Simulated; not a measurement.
## Electronic structure of C$_{2}$H$_{3}$SSi (charge −1) in real space

```tsv
atom	x (Å)	y (Å)	z (Å)
C	-0.5005	1.3826	-0.5896
Si	0.5290	0.0840	-0.0795
C	0.0595	-1.5754	0.5595
S	1.0214	-2.8244	1.0482
H	-1.0236	-1.7341	0.6144
H	-1.5680	1.1193	-0.4946
H	2.0164	0.1950	-0.1128
```

Geometry: PBE0-D4/def2-TZVPD.

Method: RKS PBE0-D4/def2-TZVPPD.

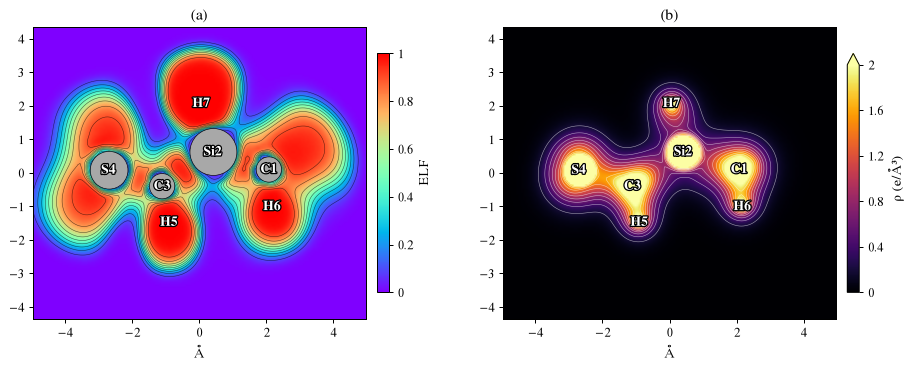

Figure 1. (a) electron localisation function; (b) total electron density on the molecular plane. Grey discs cover the atomic cores in the ELF map.

> Read the bonding off the picture.

Atoms in the plane: C, Si, S and H.
C–S (1.65 Å): ρ is about 1.6 e/Å³ halfway; the ELF peaks at about 0.90 between the atoms: a covalent bond.
C–Si (1.73 Å): the density is about 1.1 e/Å³ at the midpoint; the ELF peaks at about 0.90 between the atoms (a covalent bond).
C–H (1.10 Å): ρ is about 2 e/Å³ halfway; the ELF climbs to about 1 towards the hydrogen, as it does in any bond to H; an ordinary covalent bond to hydrogen.
C–Si (1.84 Å): ρ is about 0.99 e/Å³ halfway; the ELF peaks at about 0.95 between the atoms, as expected for a covalent bond.
Si–H (1.49 Å): ρ is about 0.78 e/Å³ halfway; the ELF climbs to about 1 towards the hydrogen.
The ELF also peaks beside S4 and C1, away from the bonds: lone-pair regions.

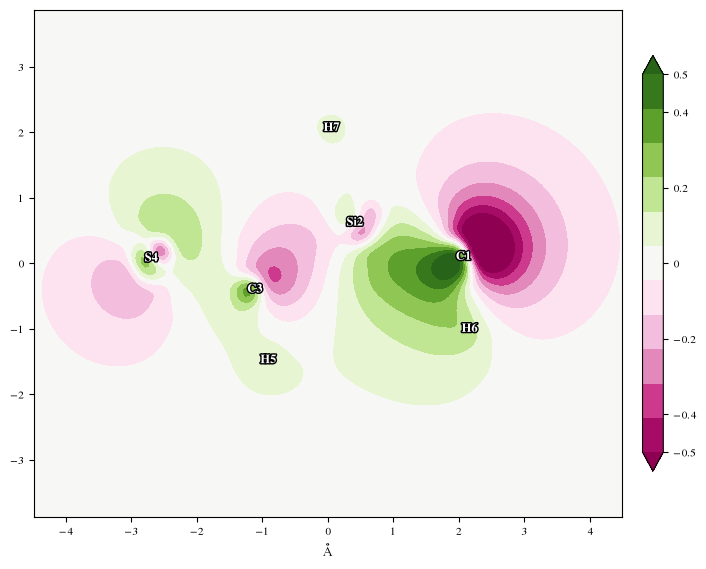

Figure 2. The HOMO on the molecular plane (values in Å⁻³ᐟ²; the overall sign is arbitrary).

> Describe this orbital and give its energy.

It lies mainly on C1 (about 65 %), Si2 (about 15 %) and S4 (about 10 %); it is symmetric in the molecular plane (an in-plane orbital: σ, lone-pair or in-plane π type). Its energy is −1.12 eV.

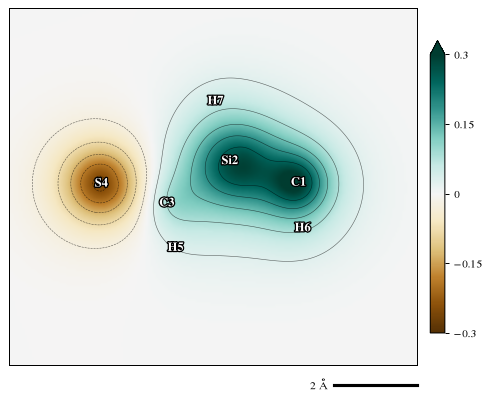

Figure 3. The HOMO−1 on a plane 0.8 Å above the molecular plane (values in Å⁻³ᐟ²; the overall sign is arbitrary).

> Describe this orbital and give its energy.

By Hirshfeld shares it lies mainly on Si2 (about 40 %), C1 (about 30 %) and S4 (about 15 %); it changes sign across the molecular plane (π type); π-bonding across C1–Si2. Its energy is −1.44 eV.

Time and hardware: the PBE0-D4/def2-TZVPPD run behind this (7 atoms in its input) needed 5 s of wall time on 2 threads of Arm Neoverse V1. Launch command: `dft run in.yaml --threads 2 --pin off --events-out ev --progress --plain --max-ram 4352MiB`. The host was shared, so the time is rough. The program was a development build.
